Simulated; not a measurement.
## The 1T-BiTeI monolayer under a gate

Aim: charge, voltage and capacitance of the 1T-BiTeI monolayer in a field-effect set-up.

Method: plane-wave DFT, LDA, built-in PAW.

## Step 1: Set-up

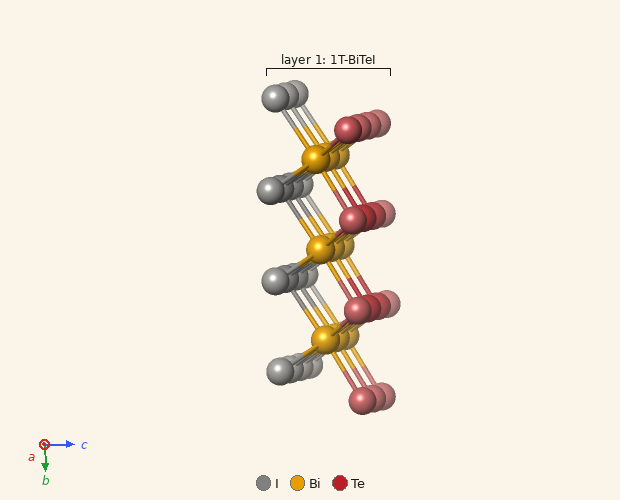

Start, viewed from the side, with the c axis across the page; iodine grey, bismuth orange, tellurium red. 2×2×1 cells are drawn. Some periodic images of atoms are drawn too.

The cell holds 3 atoms: 1 I, 1 Bi and 1 Te. Cell: a = 4.377 Å, b = 4.377 Å, c = 37.426 Å, α = 90.0°, β = 90.0°, γ = 120.0°. Vacuum lies along c.

## Step 2: Relaxation

The starting cell is a guess, so the in-plane lattice and the atoms are relaxed first, with the slab cut off from its images along the normal.

File input.yaml:

```yaml
crystal:
  lattice:
    - [4.37725, 0.0, 0.0]
    - [-2.188625, 3.7908096987, 0.0]
    - [0.0, 0.0, 37.4256481377]
  atoms:
    - { symbol: I, position: [0.6666666667, 0.3333333333, 0.4569059148] }
    - { symbol: Bi, position: [0.0, 0.0, 0.5019301871] }
    - { symbol: Te, position: [0.3333333333, 0.6666666667, 0.5430940852] }
  periodic: [true, true, false]
kpoints:
  mp_grid: { grid: [12, 12, 1] }
hamiltonian:
  xc: lda
scf:
  occupations: { method: fermi_dirac, width: 0.05 }
  convergence: { dr2_threshold: 1.0e-09 }
relax:
  f_tol: 0.004
  max_steps: 90
  cell: {}
output:
  write_potential: true
  write_density: true
  volumetric_format: npy
```

Started as:

```
$ dft run input.yaml --threads 4 --pin off --max-ram 6144MiB --backend cpu --events-out ev --progress --plain --runs-dir out
```

Numbers of over 12 decimals in the logs are rounded to 6 here.

The log of the run:

```text
Warning: relax.cell: scf.convergence.dr2_threshold = 1e-9 eV is looser than the 1.71509162412e-10 eV advised for a relaxation that steers and ends on the stress (1e-10 eV for each atom of the cell: 3, times the square of relax.cell.stress_2d_tol = 0.05 N/m over 13.2 Å (the atoms' height at the walk's start and 5 Å past either face), 3.781e-2 GPa, over a crystal's default 0.05). What an SCF threshold leaves in a stress goes as its square root, and in the free energy as the threshold itself, and one threshold admits the most on a small cell: [figures from the program's tests cut] Set scf.convergence.dr2_threshold to 1.71509162412e-10 eV or tighter. [rest of the remark cut]
Engine: dft, aarch64-unknown-linux-gnu
Pseudopotentials: kind: paw
Pseudopotential: I, paw, valence charge 17, recommended cutoff 420 eV (normal), I.paw
Pseudopotential: Bi, paw, valence charge 15, recommended cutoff 420 eV (normal), Bi.paw
Pseudopotential: Te, paw, valence charge 16, recommended cutoff 420 eV (normal), Te.paw
Functional definition: SPW92
  exchange = slater_x
  correlation = pw_c
Crystal: 3 atoms, lattice volume = 621.016 Å³
Basis set: ecut = 420 eV, 12251 PW (Γ)
Bands: 29, of which v1, the nominal top of the filled ones, is band 24 counted from 1 (23 counted from 0)
Symmetry: 6 space group operations
Space group: P3m1 (ITA 156), of the structure as read, at distance tolerance 8.5e-5 Å
k-points: 19 of 144 (time reversal used)
Non-local potential: I, projectors of the file, l = 0: 2, l = 1: 2, l = 2: 2, l = 3: 2
Non-local potential: Bi, projectors of the file, l = 0: 2, l = 1: 2, l = 2: 2, l = 3: 2
Non-local potential: Te, projectors of the file, l = 0: 2, l = 1: 2, l = 2: 2, l = 3: 2
PAW form: soft (Blöchl's): semilocal exchange-correlation on the pseudo side does not see the compensation charge
PAW frozen core: I, regenerated for the run's functional, and the local potential with it (the file was generated under x = pbe(κ = 0.804, μ = 0.219515), c = pbe(β = 0.066725))
PAW frozen core: Bi, regenerated for the run's functional, and the local potential with it (the file was generated under x = pbe(κ = 0.804, μ = 0.219515), c = pbe(β = 0.066725))
PAW frozen core: Te, regenerated for the run's functional, and the local potential with it (the file was generated under x = pbe(κ = 0.804, μ = 0.219515), c = pbe(β = 0.066725))
PAW one-centre angular grid: I, 590 points (default); XC on 64 Gauss nodes
PAW one-centre angular grid: Bi, 590 points (default); XC on 64 Gauss nodes
PAW one-centre angular grid: Te, 590 points (default); XC on 64 Gauss nodes
Initial density: superposition of atomic densities (neutral atoms: chi_scale 0, normalization atom), corrected by the library's trained network
Initial wavefunctions: pseudopotential atomic-orbital guess
Functional: x = slater, c = lda
SCF iter   1: F=—  HF=-26269.462885 eV  |F-HF|=—  |Δ(HF+E_count)|=         —  Δρ=2.15e-3  dr2=2.21e-1  ethr=1.77e-3  ⟨swp⟩=18.4  Hψ=4455  notcnv=0
preconditioner: auto → Resta (q_TF=auto, 1.781 Å⁻¹)  ε∞=1.5  [insulator: Δε(μ)=1.035 eV  Ē_g=9.218 eV  σ=0.050 eV  W_gap=1.00  n_scr=62 (ndim 8)  ℏωp=6.3 eV  f_vac=0.805  D(μ)=0.00/eV (n_scr^D=0)  ε∞_Penn≈1.5  vacuum switching on, ρ_ref=6.2e-3 e/Å³]
SCF iter   2: F=—  HF=-26269.570858 eV  |F-HF|=—  |Δ(HF+E_count)|=   1.08e-1  Δρ=3.93e-3  dr2=1.46e0  ethr=4.60e-4  ⟨swp⟩=6.7  Hψ=1512  notcnv=0  defer=15  recentre
SCF iter   3: F=—  HF=-26269.441428 eV  |F-HF|=—  |Δ(HF+E_count)|=   1.29e-1  Δρ=1.27e-3  dr2=3.25e-2  ethr=4.60e-4  ⟨swp⟩=5.6  Hψ=1320  notcnv=0  defer=16
SCF iter   4: F=—  HF=-26269.437814 eV  |F-HF|=—  |Δ(HF+E_count)|=   3.61e-3  Δρ=4.32e-4  dr2=7.11e-4  ethr=6.77e-5  ⟨swp⟩=2.9  Hψ=884  notcnv=0  defer=15
SCF iter   5: F=—  HF=-26269.437914 eV  |F-HF|=—  |Δ(HF+E_count)|=   9.93e-5  Δρ=1.14e-4  dr2=1.27e-4  ethr=1.48e-6  ⟨swp⟩=3.9  Hψ=1243  notcnv=0  defer=15
SCF iter   6: F=—  HF=-26269.437919 eV  |F-HF|=—  |Δ(HF+E_count)|=   5.31e-6  Δρ=3.76e-5  dr2=9.37e-6  ethr=2.65e-7  ⟨swp⟩=3.4  Hψ=962  notcnv=0  defer=15
SCF iter   7: F=—  HF=-26269.437922 eV  |F-HF|=—  |Δ(HF+E_count)|=   3.11e-6  Δρ=8.15e-6  dr2=4.99e-7  ethr=1.95e-8  ⟨swp⟩=3.0  Hψ=1060  notcnv=0  defer=15
SCF iter   8: F=—  HF=-26269.438059 eV  |F-HF|=—  |Δ(HF+E_count)|=   1.37e-4  Δρ=2.24e-6  dr2=2.46e-8  ethr=1.04e-9  ⟨swp⟩=3.8  Hψ=1177  notcnv=0  defer=15
SCF iter   9: F=—  HF=-26269.438059 eV  |F-HF|=—  |Δ(HF+E_count)|=   2.16e-8  Δρ=5.69e-7  dr2=2.33e-9  ethr=5.13e-11  ⟨swp⟩=2.3  Hψ=1069  notcnv=0  defer=15
SCF iter  10: F=-26269.438059 eV  HF=-26269.438059 eV  |F-HF|=4.37e-11  |Δ(HF+E_count)|=   2.16e-9  Δρ=2.07e-7  dr2=3.40e-10  ethr=2.08e-12  ⟨swp⟩=12.3  Hψ=4133  notcnv=0
SCF 1 converged in 10 iterations: F = -26269.438059 eV  dr2 = 3.40e-10
  greatest PAW one-centre occupation: 1.000 electrons in one spin orbital (limit 2), on the I atom at site 0 (counted from 0), in its partial waves of l = 2
relax step   1: F+E_penalty+E_count = -26269.43805898 eV  Δ(F+E_penalty+E_count) = +0.000e0 eV  max|allowed force component| = 1.453e0 eV/Å  Δτ_max = 0.0000 Å  P = +2.223 N/m  Ω = 621.016 Å³  fix = [c, alpha, beta]  reactions: c +0.000 N/m  (10 SCF iters, accepted)
Crystal: 3 atoms, lattice volume = 624.137 Å³
Basis set: ecut = 420 eV, 12299 PW (Γ)
Initial density: handed on by an earlier stage of this run
Initial wavefunctions: those handed on with the density
iter 1 solved again at ethr=2.85e-4 eV; its pass at ethr=3.10e-3 eV (dr2=1.37e-1 eV) is discarded
SCF iter   1: F=—  HF=-26269.708817 eV  |F-HF|=—  |Δ(HF+E_count)|=         —  Δρ=2.24e-3  dr2=1.52e-1  ethr=2.85e-4  ⟨swp⟩=2.4  Hψ=3995  notcnv=0
preconditioner: auto → Resta (q_TF=auto, 1.779 Å⁻¹)  ε∞=1.5  [insulator: Δε(μ)=1.272 eV  Ē_g=8.923 eV  σ=0.050 eV  W_gap=1.00  n_scr=62 (ndim 8)  ℏωp=6.3 eV  f_vac=0.795  D(μ)=0.00/eV (n_scr^D=0)  ε∞_Penn≈1.5  vacuum switching on, ρ_ref=5.8e-3 e/Å³]
SCF iter   2: F=—  HF=-26269.785515 eV  |F-HF|=—  |Δ(HF+E_count)|=   7.67e-2  Δρ=3.42e-3  dr2=1.16e0  ethr=2.85e-4  ⟨swp⟩=6.3  Hψ=1899  notcnv=0  defer=14  recentre
SCF iter   3: F=—  HF=-26269.693133 eV  |F-HF|=—  |Δ(HF+E_count)|=   9.24e-2  Δρ=1.42e-3  dr2=3.13e-2  ethr=2.85e-4  ⟨swp⟩=5.4  Hψ=1191  notcnv=0  defer=15
SCF iter   4: F=—  HF=-26269.688896 eV  |F-HF|=—  |Δ(HF+E_count)|=   4.24e-3  Δρ=4.32e-4  dr2=7.04e-4  ethr=6.52e-5  ⟨swp⟩=2.2  Hψ=730  notcnv=0  defer=15
SCF iter   5: F=—  HF=-26269.688862 eV  |F-HF|=—  |Δ(HF+E_count)|=   3.42e-5  Δρ=1.76e-4  dr2=1.31e-4  ethr=1.47e-6  ⟨swp⟩=3.4  Hψ=1149  notcnv=0  defer=15
[...]
SCF iter   7: F=—  HF=-26269.696509 eV  |F-HF|=—  |Δ(HF+E_count)|=   3.34e-6  Δρ=3.51e-6  dr2=1.30e-7  ethr=1.31e-8  ⟨swp⟩=2.9  Hψ=1079  notcnv=0  defer=12
SCF iter   8: F=—  HF=-26269.696639 eV  |F-HF|=—  |Δ(HF+E_count)|=   1.31e-4  Δρ=2.08e-6  dr2=4.86e-8  ethr=2.71e-10  ⟨swp⟩=3.8  Hψ=1144  notcnv=0  defer=12
SCF iter   9: F=—  HF=-26269.696639 eV  |F-HF|=—  |Δ(HF+E_count)|=   9.11e-9  Δρ=4.22e-7  dr2=1.80e-9  ethr=1.01e-10  ⟨swp⟩=2.3  Hψ=923  notcnv=0  defer=12
SCF iter  10: F=-26269.696639 eV  HF=-26269.696639 eV  |F-HF|=7.28e-12  |Δ(HF+E_count)|=  1.75e-10  Δρ=7.90e-8  dr2=8.75e-11  ethr=2.08e-12  ⟨swp⟩=12.6  Hψ=4223  notcnv=0
SCF 3 converged in 10 iterations: F = -26269.696639 eV  dr2 = 8.75e-11
relax step   3: F+E_penalty+E_count = -26269.69663948 eV  Δ(F+E_penalty+E_count) = -7.659e-3 eV  max|allowed force component| = 1.796e-1 eV/Å  Δτ_max = 0.0622 Å  P = -0.873 N/m  Ω = 622.452 Å³  energy of the carried Pulay correction = -5.002e-5 eV  fix = [c, alpha, beta]  reactions: c -0.000 N/m  (10 SCF iters, accepted)
[...]
relax step   4: F+E_penalty+E_count = -26269.71162135 eV  Δ(F+E_penalty+E_count) = -1.498e-2 eV  max|allowed force component| = 3.957e-2 eV/Å  Δτ_max = 0.0235 Å  P = -0.565 N/m  Ω = 611.056 Å³  energy of the carried Pulay correction = +3.522e-4 eV  fix = [c, alpha, beta]  reactions: c -0.000 N/m  (9 SCF iters, accepted)
[...]
relax step   5: F+E_penalty+E_count = -26269.71902155 eV  Δ(F+E_penalty+E_count) = -7.400e-3 eV  max|allowed force component| = 6.528e-2 eV/Å  Δτ_max = 0.0251 Å  P = -0.052 N/m  Ω = 595.619 Å³  energy of the carried Pulay correction = +9.173e-4 eV  fix = [c, alpha, beta]  reactions: c -0.000 N/m  (8 SCF iters, accepted)
[...]
relax step   6: F+E_penalty+E_count = -26269.71927639 eV  Δ(F+E_penalty+E_count) = -2.548e-4 eV  max|allowed force component| = 9.765e-3 eV/Å  Δτ_max = 0.0048 Å  P = +0.005 N/m  Ω = 594.891 Å³  energy of the carried Pulay correction = +9.446e-4 eV  fix = [c, alpha, beta]  reactions: c +0.000 N/m  (8 SCF iters, accepted)
[...]
relax step   7: F+E_penalty+E_count = -26269.71929061 eV  Δ(F+E_penalty+E_count) = -1.422e-5 eV  max|allowed force component| = 3.750e-4 eV/Å  Δτ_max = 0.0013 Å  P = -0.002 N/m  Ω = 594.729 Å³  energy of the carried Pulay correction = +9.507e-4 eV  fix = [c, alpha, beta]  reactions: c -0.000 N/m  (6 SCF iters, accepted)
Initial wavefunctions: pseudopotential atomic-orbital guess (no wavefunctions were taken with the density)
iter 1 solved again at ethr=2.24e-6 eV; its pass at ethr=3.10e-3 eV (dr2=1.07e-3 eV) is discarded
SCF iter   1: F=—  HF=-26269.718465 eV  |F-HF|=—  |Δ(HF+E_count)|=         —  Δρ=2.08e-5  dr2=4.64e-7  ethr=2.24e-6  ⟨swp⟩=5.2  Hψ=5958  notcnv=0
eigensolver tolerance schedule: the retry pair's looser diagonalisation over-reported the residual by 2313.28 of it (diagonalisation noise at an unbounded share of the residual, at the tolerance the schedule requests for it); recorded, not acted on — ethr = c·dr2/N_el stays at c = 1.0e-1
SCF iter   2: F=—  HF=-26269.718385 eV  |F-HF|=—  |Δ(HF+E_count)|=   7.93e-5  Δρ=9.85e-6  dr2=1.05e-7  ethr=9.66e-10  ⟨swp⟩=5.3  Hψ=1813  notcnv=0
SCF iter   3: F=—  HF=-26269.718385 eV  |F-HF|=—  |Δ(HF+E_count)|=   2.91e-8  Δρ=2.58e-6  dr2=2.46e-7  ethr=2.19e-10  ⟨swp⟩=2.6  Hψ=1032  notcnv=0
SCF iter   4: F=—  HF=-26269.718385 eV  |F-HF|=—  |Δ(HF+E_count)|=   8.65e-9  Δρ=2.20e-6  dr2=3.95e-7  ethr=2.19e-10  ⟨swp⟩=3.6  Hψ=949  notcnv=0
SCF iter   5: F=—  HF=-26269.718385 eV  |F-HF|=—  |Δ(HF+E_count)|=   2.79e-8  Δρ=8.88e-7  dr2=3.72e-8  ethr=2.19e-10  ⟨swp⟩=1.7  Hψ=616  notcnv=0
SCF iter   6: F=—  HF=-26269.718385 eV  |F-HF|=—  |Δ(HF+E_count)|=   2.79e-9  Δρ=2.86e-7  dr2=1.79e-9  ethr=7.75e-11  ⟨swp⟩=1.7  Hψ=629  notcnv=0
SCF iter   7: F=-26269.718385 eV  HF=-26269.718385 eV  |F-HF|=6.55e-11  |Δ(HF+E_count)|=  1.67e-10  Δρ=6.96e-8  dr2=1.36e-11  ethr=2.08e-12  ⟨swp⟩=17.5  Hψ=4575  notcnv=0
SCF 8 converged in 7 iterations: F = -26269.718385 eV  dr2 = 1.36e-11
relax step   8: F+E_penalty+E_count = -26269.71838531 eV  Δ(F+E_penalty+E_count) = +9.053e-4 eV  max|allowed force component| = 3.446e-4 eV/Å  Δτ_max = 0.0000 Å  P = -0.004 N/m  Ω = 594.729 Å³  fix = [c, alpha, beta]  reactions: c -0.000 N/m  stress off target by 3.76e-3 N/m on what of the cell is left free  SCF on the basis re-selected at this cell (its energy is not comparable with the rows above)  (7 SCF iters)
basis re-selected at this cell: Δ(F+E_penalty+E_count) = +9.053e-4 eV, ΔP = -0.002 N/m vs the last step (what re-selecting the basis moved, of the pressure what is left beyond the Pulay correction that the steps carried, after the strain that the cell walked since its last selection, with what the two solves' SCF thresholds leave and, on support functions, any second-order correction that the steps lacked; it is no m [...]
WARN: The output density's exchange-correlation potential varies sharply where the density is thin. Do not read a vacuum level from v_tot or v_xc, or from such a field of the output density. On a cell that repeats whose density bears no net charge and no dipole along the vacuum's axis use v_es (v_loc + v_h of the components); under efield.dipole_correction with no amplitude use v_es + v_field, which holds any externa [...]
SCF converged after 7 iterations
Free energy (F): -26269.718385 eV
Harris-Foulkes:  -26269.718385 eV  (|F-HF|=6.55e-11)
Internal energy: -26269.718385 eV  (E = F + TS)
E sigma→0 (E₀):  -26269.718385 eV
Entropy (-TS):   -0.000000 eV (-0.000 meV/atom)
Fermi energy:    -5.056386 eV
--- Per-component energies (eV) ---
  E_band       = -1391.656123
  E_kinetic    = 674.213976
  E_local      = -102880.126194  (includes V_loc(G=0)·N_el)
  E_nonlocal   = 174.525248
  E_hartree    = 51054.260975
  E_xc         = -402.247358
  E_vxc        = -378.753336  (∫ρ·V_xc dr)
  E_paw        = -19521.782941  (= ΣΔE_a)
  E_vpaw       = -1090.037146  (= ΣTr[D̂ρ^β])
  E_aug_tail   = -0.000651  (compensation charges beyond the density's cutoff)
  E_ewald      = 44629.983568
  E_core_change = 1.454991  (= ΣΔE_core)
  E_smearing   = -0.000000  (= −TS)
  E_closure    = 0.000000  (closes the sum)
  Σ components = -26269.718385   (vs F -26269.718385, Δ=0.00e0)
--- Forces (eV/Å), atoms counted from 1 ---
  atom   1  I      0.00000000    -0.00000000     0.00008088
  atom   2  Bi    -0.00000000    -0.00000000    -0.00040371
  atom   3  Te     0.00000000     0.00000000    -0.00046827
  max |Σ_I F_I| component: 7.91e-4 eV/Å
--- 2D stress c σ (N/m, compression-positive) ---
       -0.003761       0.000000      -0.000000
        0.000000      -0.003761      -0.000000
       -0.000000      -0.000000      -0.000000
  P = ½ c Tr σ = -0.0038 N/m
--- Band table (eV; the first three rows and the last of 19) ---
  k-point 0: bands = [... 20 lower, -7.0068, -6.3880, -6.2886, -6.2886, -4.3624, -3.6054, -3.6054, -0.7647, ... 1 higher]
  k-point 1: bands = [... 20 lower, -7.1464, -6.7066, -6.2955, -6.0063, -4.0596, -3.5787, -3.4855, -0.6392, ... 1 higher]
  k-point 2: bands = [... 20 lower, -7.4558, -7.1113, -6.3513, -5.9181, -3.9232, -3.2082, -3.0146, -0.4879, ... 1 higher]
  k-point 18: bands = [... 20 lower, -9.1689, -7.2385, -7.0869, -6.5021, -3.0487, -2.5495, -2.1324, 0.8638, ... 1 higher]
  the weakly bound empty levels are not read free of the cell's end (no_gap_told)
--- Relaxed structure (7 steps of the walk, 7 accepted, 1 SCFs on fresh bases) ---
  F+E_penalty+E_count = -26269.71838531 eV   max|allowed force component| = 3.446e-4 eV/Å   (the final SCF, on the basis selected at the relaxed cell)
  cell:  # Å, volume = 594.7289 Å³
    - [4.283606, 0.0, 0]
    - [-2.141803, 3.709712, 0]
    - [0, 0, 37.4256481377]
  atoms:
    - { symbol: I, position: [0.666667, 0.333333, 0.449160] }
    - { symbol: Bi, position: [0, 0, 0.503604] }
    - { symbol: Te, position: [0.333333, 0.666667, 0.549166] }
```

Run time: 71 s. Hardware: 4 threads of Arm Neoverse V2, shared host; peak memory 0.97 GiB.

Relaxation path:

```tsv
step	energy less that of the first step (eV)	largest force component (eV/Å)	volume (Å³)
1	0.0000	1.4532	621.02
2	-0.2509	0.2499	624.14
3	-0.2586	0.1796	622.45
4	-0.2736	0.0396	611.06
5	-0.2810	0.0653	595.62
6	-0.2812	0.0098	594.89
7	-0.2812	0.0004	594.73
8*	-0.2803	0.0003	594.73
```

Relaxation steps marked * repeat the geometry before them on a plane-wave basis chosen anew for their cell, so energy and pressure can jump there.

The run keeps the 6 symmetry operations that it works with, so distortions that break them were not tested.

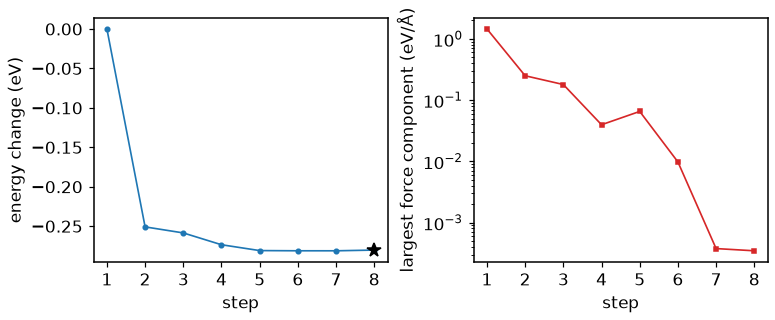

Energy and largest force along the relaxation. Stars mark steps on a basis chosen anew.

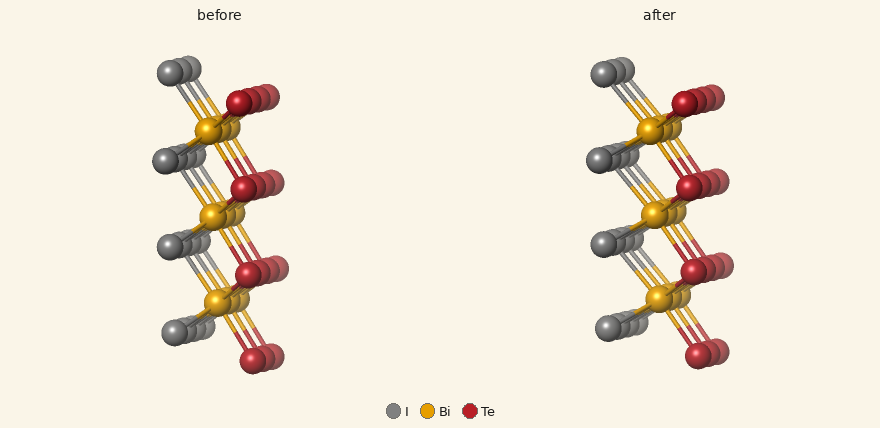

Before and after, at one scale.

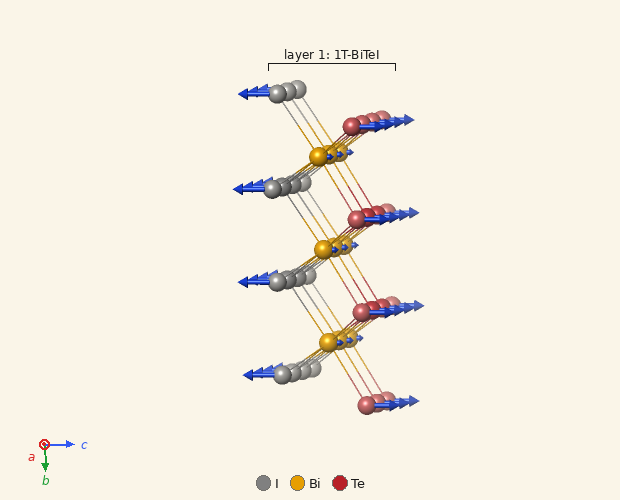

Displacements in the relaxation, exaggerated, measured against the changing cell; the longest in the cell stands for 0.29 Å. 2×2×1 cells are drawn. Some periodic images of atoms are drawn too.

```tsv
cell as run	before	after	change
a (Å)	4.377	4.284	-2.1 %
b (Å)	4.377	4.284	-2.1 %
```

The atoms that moved most (Å, along periodic axes as changes of fractional coordinates times the final cell, across vacuum about the mean position):

```tsv
atom	dx	dy	dz	length
I1	0.000	0.000	-0.290	0.290
Te3	0.000	0.000	0.227	0.227
Bi2	0.000	0.000	0.063	0.063
```

The relaxed structure:

```
I Bi Te
1.0
     4.28361    0.00000    0.00000
    -2.14180    3.70971    0.00000
     0.00000    0.00000   37.42565
I Bi Te
1 1 1
Direct
  0.66667 0.33333 0.44916
  0.00000 0.00000 0.50360
  0.33333 0.66667 0.54917
```

The lattice constant a goes from 4.377 to 4.284 Å.

[end of part 1 of 3]

[Logs are printed without paths, hosts, clocks, repeated set-up lines and the standing remarks that a program may print on its own settings, such as how far it seeks lower states.]

[Hosts, paths, dates, database ids (printed as entryN), source tags and the programs' standing remarks are cut or masked in the printed files.]

[Maps of the electrostatic potential energy from the program leave out the sawtooth potential of an applied field or a dipole correction, so their vacuum need not be flat; planar profiles and work functions include it.]
